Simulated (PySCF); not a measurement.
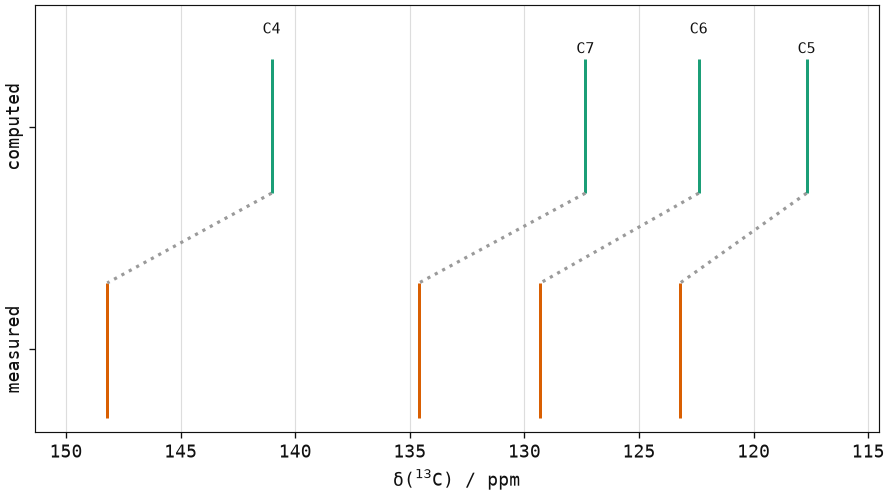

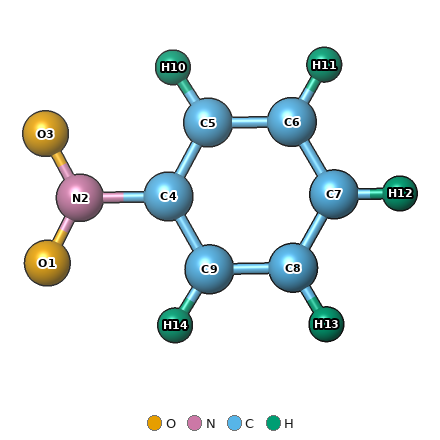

¹³C shifts of C₆H₅NO₂, SMILES O=[N+]([O-])c1ccccc1 against TMS: GIAO KT3/pcSseg-1 (PySCF) for one gas-phase conformer (PBE0-D3(BJ)/def2-SVP, like atoms averaged; labels name one atom of each set) above, published measurements (CDCl3) below; dotted lines join the same nuclei. Only nuclei with a measured value are shown, one named for each set of like atoms.

Question: How well does the calculation match?

Answer: Mean error −6.7 ppm, mean absolute error 6.7 ppm; the largest is −7.3 ppm, for C7.

Question: Give the values.

Answer:
| nucleus | computed | measured |
| --- | --- | --- |
| C4 | 141.0 | 148.2 |
| C7 | 127.3 | 134.6 |
| C6 | 122.4 | 129.3 |
| C5 | 117.7 | 123.2 |

Timing: the KT3/pcSseg-1 NMR shielding run behind this (14 atoms in its input) took 33 s of wall time on one thread of Arm Neoverse V1, with a peak memory of 0.97 GiB. The host was shared with other jobs, which can slow a run.
